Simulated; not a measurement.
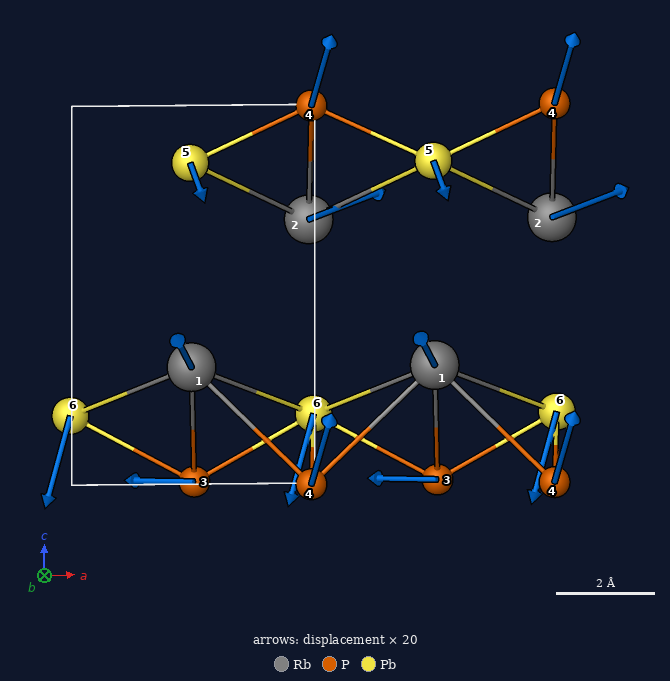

A relaxation of solid RbPPb (built on the LiBeP-129 type type). The starting structure is drawn; blue arrows show the displacements (the part carried along by the change of the cell is left out), 20 times their true length.

A ball-and-stick model of the cell of the calculation, repeated 2 × 1 × 1 with one cell outlined, seen along the b axis.

Case: shaken.

The calculation used DFT, PBEsol, plane waves, PAW. Settings: plane-wave cutoff 420 eV; k-point mesh 4 × 4 × 2; occupations fermi dirac; smearing width 0.05 eV; no spin polarisation; cell and atoms relaxed; force threshold 0.01 eV/Å; at most 120 steps.

> What did the optimiser do to the structure, and how much energy did it gain?

Over 3 accepted moves (4 points after the start) the energy falls by 33.2 meV per atom. The largest force component goes from 0.69 to 0.0024 eV/Å. Pressure: 1.88 GPa at the start and 0.00 GPa at the end. The SCF was repeated once at an unchanged geometry on a basis and grid sized afresh for the cell, which shifted the energy by 0.1 meV per atom at most. The largest move relative to the cell is that of Rb2, 0.12 Å along [3 3 1]. By element the largest moves are Rb 0.12 Å, P 0.12 Å, Pb 0.10 Å. The drawn cell changes as follows: a 4.970 → 5.110 Å (+2.8 %), b 4.974 → 5.103 Å (+2.6 %), c 7.739 → 7.692 Å (−0.6 %), α 89.1° → 89.9°, β 89.5° → 89.9°; the volume changes by +4.8 %. Near-neighbour distances that change, for instance: Rb2–P4 3.263 → 3.471 Å, Rb1–Pb6 3.603 → 3.801 Å, Rb1–Pb6 (another image) 3.547 → 3.742 Å, Rb2–Pb5 3.625 → 3.801 Å. Within 0.06 Å the space group is P1 at the start and Cmme at the end; at a tighter tolerance small leftover displacements or strains of the cell lower it. Cost: 10 s on 2 threads of AMD EPYC 9R45 96-Core Processor (Zen 5), with other jobs on the host, peak memory 0.53 GiB.

Limits of the set-up: the k-point mesh is coarse for a cell with partly filled bands; layers or molecules are held without a dispersion correction, so their spacing is unreliable.
